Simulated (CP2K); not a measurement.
## Inner-shell spectrum of acetyl fluoride

Aim: the absorption lines of gas-phase acetyl fluoride (F K and C K edges), atom by atom, and how they depend on functional, basis and the core-level correction.

Calculated with CP2K 2026.2; linear-response TDDFT with core-valence separation, all-electron GAPW.

## Step 1: The structure

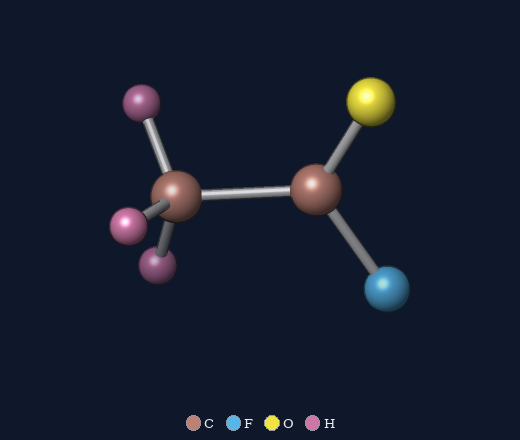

Start, viewed tilted; carbon pink, fluorine blue, oxygen yellow, hydrogen pink.

Bond lengths: C1–C2 1.493 Å, C2–F3 1.340 Å, C2–O4 1.222 Å, C1–H5 1.092 Å, C1–H6 1.093 Å, C1–H7 1.092 Å. Angles: C1–C2–F3 117.7°, C1–C2–O4 125.0°, F3–C2–O4 117.3°, C2–C1–H5 109.4°, C2–C1–H6 109.2°, C2–C1–H7 109.6°, H5–C1–H6 109.5°, H5–C1–H7 110.3°, H6–C1–H7 108.8°.

## Step 2: Geometry

The start structure is a rough guess, built from the bonding pattern.

The input, run.inp:

```
&GLOBAL
  PROJECT mol
  RUN_TYPE GEO_OPT
  PRINT_LEVEL LOW
  PREFERRED_DIAG_LIBRARY SCALAPACK
&END GLOBAL
&MOTION
  &GEO_OPT
    OPTIMIZER BFGS
    MAX_ITER 60
    MAX_FORCE 6.0E-4
    MAX_DR 6.0E-3
    RMS_DR 3.0E-3
  &END GEO_OPT
&END MOTION
&FORCE_EVAL
  &DFT
    BASIS_SET_FILE_NAME BASIS_MOLOPT_UZH
    POTENTIAL_FILE_NAME POTENTIAL_UZH
    CHARGE 0
    &MGRID
      CUTOFF 320
      REL_CUTOFF 40
    &END MGRID
    &SCF
      EPS_SCF 1.0E-6
      MAX_SCF 60
    &END SCF
    &XC
      &XC_FUNCTIONAL PBE
      &END XC_FUNCTIONAL
    &END XC
  &END DFT
  &SUBSYS
    &CELL
      ABC 10 10 10
      PERIODIC XYZ
    &END CELL
    &TOPOLOGY
      &CENTER_COORDINATES
      &END CENTER_COORDINATES
    &END TOPOLOGY
    &COORD
      C    -0.663600   -0.117500   -0.007800
      C     0.794100    0.205000   -0.004600
      F     1.656100   -0.813100    0.124100
      O     1.263200    1.331000   -0.076300
      H    -1.075000    0.052700    0.989400
      H    -0.798100   -1.166400   -0.283200
      H    -1.176700    0.508400   -0.741600
    &END COORD
    &KIND C
      BASIS_SET TZV2P-MOLOPT-PBE-GTH-q4
      POTENTIAL GTH-PBE-q4
    &END KIND
    &KIND F
      BASIS_SET TZV2P-MOLOPT-PBE-GTH-q7
      POTENTIAL GTH-PBE-q7
    &END KIND
    &KIND O
      BASIS_SET TZV2P-MOLOPT-PBE-GTH-q6
      POTENTIAL GTH-PBE-q6
    &END KIND
    &KIND H
      BASIS_SET TZV2P-MOLOPT-PBE-GTH-q1
      POTENTIAL GTH-PBE-q1
    &END KIND
  &END SUBSYS
&END FORCE_EVAL
```

Command:

```console
$ OMP_NUM_THREADS=2 cp2k.psmp -i run.inp -o run.out
```

Numbers of over 12 decimals in the logs are rounded to 6 here.

Output:

```text
 [... set-up and first SCF ...]
    15 DIIS/Diag.  0.26E-06    0.4     0.00000031       -53.4378650906 -3.34E-12
  *** SCF run converged in    15 steps ***
  Electronic density on regular grids:        -23.9999995657        0.0000004343
  Core density on regular grids:               23.9999999989       -0.0000000011
  Total charge density on r-space grids:        0.0000004331
  Total charge density g-space grids:           0.0000004331
  Overlap energy of the core charge distribution:               1.26177e-06
[...]
Total charge density on r-space grids:        0.0000040240
  Total charge density g-space grids:           0.0000040240
  Overlap energy of the core charge distribution:               1.47716e-06
  Self energy of the core charge distribution:               -136.777290
  Core Hamiltonian energy:                                     39.688798
  Hartree energy:                                              56.315559
  Exchange-correlation energy:                                -12.669464
  Total energy:                                               -53.442395
 ENERGY| Total FORCE_EVAL ( QS ) energy [hartree]            -53.442395
```

It took 72 s on 2 threads of Arm Neoverse V1, shared host; peak memory 0.6 GiB.

The optimisation converged. Bond lengths (Å): C1–C2 1.497, C2–F3 1.399, C2–O4 1.197, C–H 1.094 to 1.100.

## Step 3: F K edge, PBEh(45%), aug-cc-pVDZ

One atom of each bonding pattern is excited: F3 (bonded to C).

The input, run.inp:

```
&GLOBAL
  PROJECT mol
  RUN_TYPE ENERGY
  PRINT_LEVEL LOW
  PREFERRED_DIAG_LIBRARY SCALAPACK
&END GLOBAL
&FORCE_EVAL
  &DFT
    BASIS_SET_FILE_NAME EMSL_BASIS_SETS
    POTENTIAL_FILE_NAME POTENTIAL
    AUTO_BASIS RI_XAS MEDIUM
    CHARGE 0
    &MGRID
      CUTOFF 300
      REL_CUTOFF 50
      NGRIDS 5
    &END MGRID
    &QS
      METHOD GAPW
    &END QS
    &POISSON
      PERIODIC NONE
      PSOLVER WAVELET
    &END POISSON
    &SCF
      SCF_GUESS ATOMIC
      EPS_SCF 1.0E-07
      MAX_SCF 60
    &END SCF
    &XC
      &XC_FUNCTIONAL
        &HYB_GGA_XC_PBEH
          _BETA 0.45
        &END HYB_GGA_XC_PBEH
      &END XC_FUNCTIONAL
      &HF
        FRACTION 0.45
        &MEMORY
          MAX_MEMORY 3600
        &END MEMORY
      &END HF
    &END XC
    &XAS_TDP
      &DONOR_STATES
        DEFINE_EXCITED BY_INDEX
        ATOM_LIST 3
        STATE_TYPES 1s
        N_SEARCH 4
        LOCALIZE
      &END DONOR_STATES
      TAMM_DANCOFF T
      N_EXCITED 30
      GRID F 150 200
      &KERNEL
        RI_REGION 3
        &XC_FUNCTIONAL
          &HYB_GGA_XC_PBEH
            _BETA 0.45
          &END HYB_GGA_XC_PBEH
        &END XC_FUNCTIONAL
        &EXACT_EXCHANGE
          FRACTION 0.45
        &END EXACT_EXCHANGE
      &END KERNEL
    &END XAS_TDP
    &LOCALIZE
    &END LOCALIZE
  &END DFT
  &SUBSYS
    &CELL
      ABC 11 11 11
      PERIODIC NONE
    &END CELL
    &TOPOLOGY
      &CENTER_COORDINATES
      &END CENTER_COORDINATES
    &END TOPOLOGY
    &COORD
      C    -0.649152   -0.136578   -0.025647
      C     0.792399    0.267578   -0.004124
      F     1.629751   -0.845507    0.123748
      O     1.262660    1.366942   -0.062440
      H    -1.065729    0.025970    0.979118
      H    -0.774966   -1.190040   -0.290581
      H    -1.194962    0.511635   -0.720073
    &END COORD
    &KIND C
      BASIS_SET aug-cc-pVDZ
      POTENTIAL ALL
    &END KIND
    &KIND F
      BASIS_SET aug-cc-pVDZ
      POTENTIAL ALL
    &END KIND
    &KIND O
      BASIS_SET aug-cc-pVDZ
      POTENTIAL ALL
    &END KIND
    &KIND H
      BASIS_SET aug-cc-pVDZ
      POTENTIAL ALL
    &END KIND
  &END SUBSYS
&END FORCE_EVAL
```

Output:

```text
[banner, memory and clock lines left out]
 [... set-up lines ...]
 [... banner ...]
 TOTAL NUMBERS AND MAXIMUM NUMBERS
  Total number of            - Atomic kinds:                                   4
                             - Atoms:                                          7
                             - Shell sets:                                    47
                             - Shells:                                        51
                             - Primitive Cartesian functions:                 89
                             - Cartesian basis functions:                    127
                             - Spherical basis functions:                    119
  Maximum angular momentum of the orbital basis functions:                     2
 SCF PARAMETERS         Density guess:                                    ATOMIC
                        max_scf:                                              60
                        max_scf_history:                                       0
                        max_diis:                                              4
                        eps_scf:                                        1.00E-07
                        eps_scf_history:                                0.00E+00
                        eps_diis:                                       1.00E-01
                        eps_eigval:                                     1.00E-05
                        level_shift [a.u.]:                             0.000000
                        Mixing method:                           DIRECT_P_MIXING
                        No outer SCF
 Extrapolation method: initial_guess
 Number of electrons:                                                         32
 Number of occupied orbitals:                                                 16
 Number of molecular orbitals:                                                16
 Number of orbital functions:                                                119
 Number of independent orbital functions:                                    119
 SCF WAVEFUNCTION OPTIMIZATION
  Step     Update method      Time    Convergence         Total energy    Change
     1 P_Mix/Diag. 0.40E+00    6.1     0.43822451      -253.5380627223 -2.54E+02
     2 P_Mix/Diag. 0.40E+00    1.2     0.28500726      -253.1575205553  3.81E-01
     3 P_Mix/Diag. 0.40E+00    1.2     0.16711330      -252.9990273521  1.58E-01
     4 P_Mix/Diag. 0.40E+00    1.2     0.10467079      -252.9308614411  6.82E-02
     5 P_Mix/Diag. 0.40E+00    1.2     0.06544306      -252.8999846710  3.09E-02
     6 DIIS/Diag.  0.52E-02    1.2     0.04407729      -252.8851823262  1.48E-02
     7 DIIS/Diag.  0.19E-02    1.2     0.00051158      -252.8685637375  1.66E-02
     8 DIIS/Diag.  0.12E-02    1.2     0.00248166      -252.8685660012 -2.26E-06
     9 DIIS/Diag.  0.12E-02    1.2     0.00087641      -252.8685685030 -2.50E-06
    10 DIIS/Diag.  0.31E-03    1.2     0.00025176      -252.8685690523 -5.49E-07
    11 DIIS/Diag.  0.86E-04    1.2     0.00003086      -252.8685691165 -6.42E-08
    12 DIIS/Diag.  0.28E-04    1.2     0.00001021      -252.8685691194 -2.90E-09
    13 DIIS/Diag.  0.14E-04    1.2     0.00000380      -252.8685691196 -2.06E-10
    14 DIIS/Diag.  0.12E-05    1.2     0.00000110      -252.8685691197 -7.83E-11
    15 DIIS/Diag.  0.55E-06    1.2     0.00000042      -252.8685691197 -2.76E-12
    16 DIIS/Diag.  0.81E-06    1.2     0.00000020      -252.8685691197 -4.55E-13
    17 DIIS/Diag.  0.18E-06    1.2     0.00000005      -252.8685691197  2.84E-13
  *** SCF run converged in    17 steps ***
  Electronic density on regular grids:        -23.3532946618        8.6467053382
  Core density on regular grids:               32.0000000000        0.0000000000
  Hard and soft densities (Lebedev):         -131.5888593991     -122.9421548068
  Total Rho_soft + Rho1_hard - Rho1_soft      -31.9999992541
  Total charge density (r-space):               0.0000007459
  Total Rho_soft + Rho0_soft (g-space):         0.0000006080
  Overlap energy of the core charge distribution:               4.98652e-06
  Self energy of the core charge distribution:               -239.930425
  Core Hamiltonian energy:                                    -24.598381
  Hartree energy:                                              66.470201
  Exchange-correlation energy:                                 -6.912080
  Hartree-Fock Exchange energy:                               -13.341896
  GAPW| Exc from hard and soft atomic rho1:                   -10.447679
  GAPW| local Eh = 1 center integrals:                        -24.108314
  Total energy:                                              -252.868569
  !===========================================================================!
  !                              XAS TDP                                      !
  !    Starting TDDFPT driven X-rays absorption spectroscopy calculations     !
  !===========================================================================!
  # Create and initialize the XAS_TDP environment
 LOCALIZE| The spread relative to a set of orbitals is computed
 LOCALIZE| Orbitals to be localized: Those with index between          1 and        4
 LOCALIZE| Spread defined by the Berry phase operator
 LOCALIZE| Optimal unitary transformation generated by Jacobi algorithm
  XAS_TDP| Reference calculation: Restricted Closed-Shell Kohn-Sham
  XAS_TDP| Tamm-Dancoff Approximation (TDA): On
  XAS_TDP| Transition Dipole Representation: VELOCITY
  XAS_TDP| EPS_PGF_XAS: 1.0E-05 (= EPS_PGF_ORB)
  XAS_TDP| EPS_FILTER: 1.0E-10
  XAS_TDP| Radial Grid(s) Info: Kind,  na,  nr
                                   F, 150, 200
  XAS_TDP| RI Region's Radius:  3.00 Ang
  XAS_TDP| XC Kernel Functional(s) used for the kernel:
 [... set-up lines ...]
  XAS_TDP| Exact Exchange Kernel: Yes
  EXACT_EXCHANGE| Scale: 0.450
  EXACT_EXCHANGE| Potential : Coulomb
  EXACT_EXCHANGE| EPS_SCREENING: 1.0E-08
  XAS_TDP| Overlap matrix occupation:  1.00
  # Localizing core orbitals for better identification
    Spread Functional     sum_in -w_i ln(|z_in|^2)    sum_in w_i(1-|z_in|^2)
                          sum_in w_i(1-|z_in|^2)/n
    Initial Spread (Berry) :                 0.2920510263        0.2916863974
                                             0.0729215994
    Localization by iterative Jacobi rotation
    Localization  for spin   1 converged in      1 iterations
    Spread Functional     sum_in -w_i ln(|z_in|^2)    sum_in w_i(1-|z_in|^2)
                          sum_in w_i(1-|z_in|^2)/n
    Total Spread (Berry) :                   0.2920273357        0.2916627777
                                             0.0729156944
  # Diagonalize localized MOs wrt the KS matrix in the subspace of each excited
    atom for better donor state identification.
  # Assign the relevant subset of the    4  lowest energy MOs to excited atoms
                    Associated    Associated        Distance to   MO spread (Ang^2)
  Spin  MO index    atom index     atom kind    MO center (Ang)   -w_i ln(|z_ij|^2)
     1         1             3             F          6.900E-05           1.170E-02
  # Integrating the xc kernel on the atomic grids ...
      Excited atom, natoms in RI_REGION:
                 3                    6
  # Computing the RI 3-center Coulomb integrals ...
  # Computing the RI 3-center Exchange integrals for batch    1(/   1) of 1 atoms of kind: F
  # Start of calculations for donor state of type 1s for atom   3 of kind F
    The following localized MO(s) have been associated with the donor state(s)
    based on the overlap with the components of a minimal STO basis:
                                             Spin   MO index     overlap(sum)
                                                1          1          0.99816
    The next best overlap for spin 1 is 0.00000 for MO with index    1
    Mulliken population analysis retricted to the associated MO(s) yields:
                                                  Spin  MO index     charge
                                                     1         1      0.998
    Calculations done:
    First singlet XAS excitation energy (eV):                682.214803
  !===========================================================================!
  !     End of TDDFPT driven X-rays absorption spectroscopy calculations      !
  !===========================================================================!
 ENERGY| Total FORCE_EVAL ( QS ) energy [hartree]           -252.868569
```

Elapsed: 30 s, on 2 threads; peak memory 1.2 GiB.

119 basis functions. The leading line of an atom is its first one with 35 % of the strongest within 2.5 eV of its lowest line over the strength cut. The first lines with a strength over 0.0015, states within 0.01 eV together:

| atom | energy (eV) | states | strength, one atom |
| --- | --- | --- | --- |
| F3 (bonded to C) | 682.22 | 1 | 0.0116 |
|  | 683.67 | 1 | 0.0252 |
|  | 684.89 | 1 | 0.0131 |
|  | 685.75 | 1 | 0.0018 |
|  | 686.04 | 1 | 0.0021 |
|  | 686.76 | 1 | 0.0019 |
|  | 686.91 | 1 | 0.0020 |

On this uncorrected scale the thresholds (GW2X ionisation energy less its shift, from the run below) lie at F3 686.4 eV; lines above them are discretised continuum.

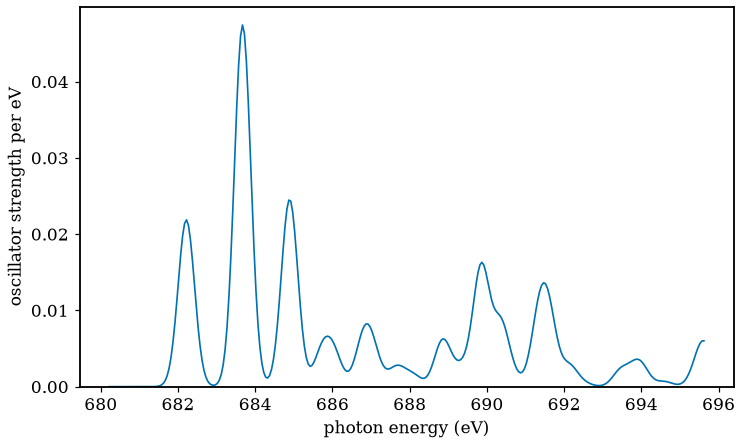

The F K spectrum of all atoms, Gaussian full width 0.5 eV.

## Step 4: GW2X correction, F K edge

Changed: GW2X switched on. The orbitals of the earlier run with this functional and basis are copied in, so most of the SCF is skipped.

Changes to run.inp since step 3:

```diff
@@ -25,3 +25,3 @@
     &SCF
-      SCF_GUESS ATOMIC
+      SCF_GUESS RESTART
       EPS_SCF 1.0E-07
@@ -64,2 +64,4 @@
       &END KERNEL
+      &GW2X
+      &END GW2X
     &END XAS_TDP
```

Output:

```text
 [... SCF ...]
 Total energy:                                              -252.868569
 [...]
  # Start of calculations for donor state of type 1s for atom   3 of kind F
    The following localized MO(s) have been associated with the donor state(s)
    based on the overlap with the components of a minimal STO basis:
                                             Spin   MO index     overlap(sum)
                                                1          1          0.99816
    The next best overlap for spin 1 is 0.00000 for MO with index    1
    Mulliken population analysis retricted to the associated MO(s) yields:
                                                  Spin  MO index     charge
                                                     1         1      0.998
    - GW2X correction for donor MO with spin  1 and MO index    1:
                             iteration                convergence (eV)
                                     1                       19.331143
                                     2                        4.862486
                                     3                        0.110463
                                     4                        0.000048
      Final GW2X shift for this donor MO (eV):   5.989650
    Calculations done:
    First singlet XAS excitation energy (eV):                688.204448
    Ionization potentials for XPS (GW2X):                    692.395743
  !===========================================================================!
  !     End of TDDFPT driven X-rays absorption spectroscopy calculations      !
  !===========================================================================!
 ENERGY| Total FORCE_EVAL ( QS ) energy [hartree]           -251.815571
```

It took 12 s on 2 threads; peak memory 1.1 GiB; 19 s of CPU time.

The closing ENERGY line (-251.816 Ha) differs from the SCF total energy (-252.869 Ha); it is printed after the GW2X step and isn't used here.

Against PBEh(45%) in aug-cc-pVDZ, the leading line moves by +5.98 eV, to 688.20 eV.

| atom | GW2X shift (eV) | core ionisation energy (eV) | leading line (eV) | term value (eV) |
| --- | --- | --- | --- | --- |
| F3 | 5.99 | 692.40 | 688.20 | 4.20 |

## Step 5: C K edge, PBEh(45%), aug-cc-pVDZ

One atom of each bonding pattern is excited: C1 (bonded to C and 3 H) and C2 (bonded to C, F and O).

Changes to run.inp since step 4:

```diff
@@ -45,4 +45,4 @@
         DEFINE_EXCITED BY_INDEX
-        ATOM_LIST 3
-        STATE_TYPES 1s
+        ATOM_LIST 1 2
+        STATE_TYPES 1s 1s
         N_SEARCH 4
@@ -52,3 +52,3 @@
       N_EXCITED 30
-      GRID F 150 200
+      GRID C 150 200
       &KERNEL
@@ -64,4 +64,2 @@
       &END KERNEL
-      &GW2X
-      &END GW2X
     &END XAS_TDP
```

Output:

```text
 [... SCF ...]
 Total energy:                                              -252.868569
 [...]
  # Start of calculations for donor state of type 1s for atom   1 of kind C
    The following localized MO(s) have been associated with the donor state(s)
    based on the overlap with the components of a minimal STO basis:
                                             Spin   MO index     overlap(sum)
                                                1          4          0.99193
[...]
Mulliken population analysis retricted to the associated MO(s) yields:
                                                  Spin  MO index     charge
                                                     1         3      0.997
    Calculations done:
    First singlet XAS excitation energy (eV):                283.805839
  !===========================================================================!
  !     End of TDDFPT driven X-rays absorption spectroscopy calculations      !
  !===========================================================================!
 ENERGY| Total FORCE_EVAL ( QS ) energy [hartree]           -252.868569
```

It took 15 s on 2 threads; peak memory 1.1 GiB.

119 basis functions. The leading line of an atom is its first one with 35 % of the strongest within 2.5 eV of its lowest line over the strength cut. The first lines with a strength over 0.0015, states within 0.01 eV together:

| atom | energy (eV) | states | strength, one atom |
| --- | --- | --- | --- |
| C1 (bonded to C and 3 H) | 284.48 | 1 | 0.0035 |
|  | 285.31 | 1 | 0.0273 |
|  | 285.53 | 1 | 0.0247 |
|  | 286.10 | 1 | 0.0037 |
|  | 286.32 | 1 | 0.0231 |
|  | 287.08 | 1 | 0.0063 |
|  | 287.26 | 1 | 0.0066 |
| C2 (bonded to C, F and O) | 283.81 | 1 | 0.0782 |
|  | 288.38 | 1 | 0.0354 |
|  | 289.58 | 1 | 0.0224 |
|  | 290.42 | 1 | 0.0031 |
|  | 290.48 | 1 | 0.0040 |
|  | 291.19 | 1 | 0.0088 |
|  | 291.48 | 1 | 0.0036 |

On this uncorrected scale the thresholds (GW2X ionisation energy less its shift, from the run below) lie at C1 287.0 and C2 291.1 eV; lines above them are discretised continuum.

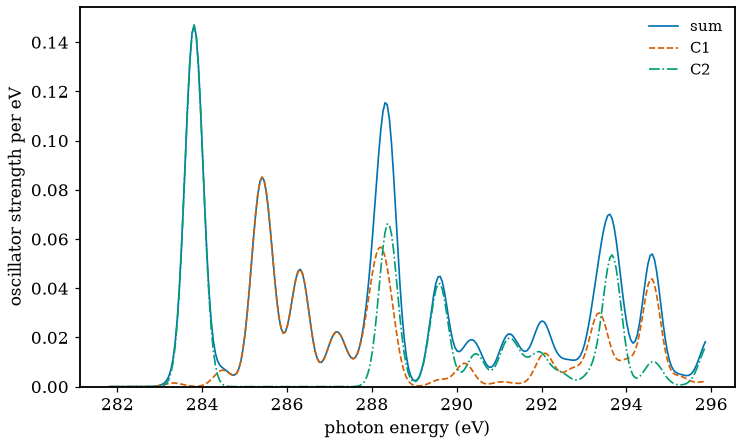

The C K spectrum of all atoms, Gaussian full width 0.5 eV.

[end of part 1 of 2]

[Banner, clock and machine lines of the logs are left out without a mark of their own.]

[Logs are printed without paths, hosts, clocks, repeated set-up lines and the standing remarks that a program may print on its own settings, such as how far it seeks lower states.]

[Hosts, paths, dates, database ids (printed as entryN), source tags and the programs' standing remarks are cut or masked in the printed files.]
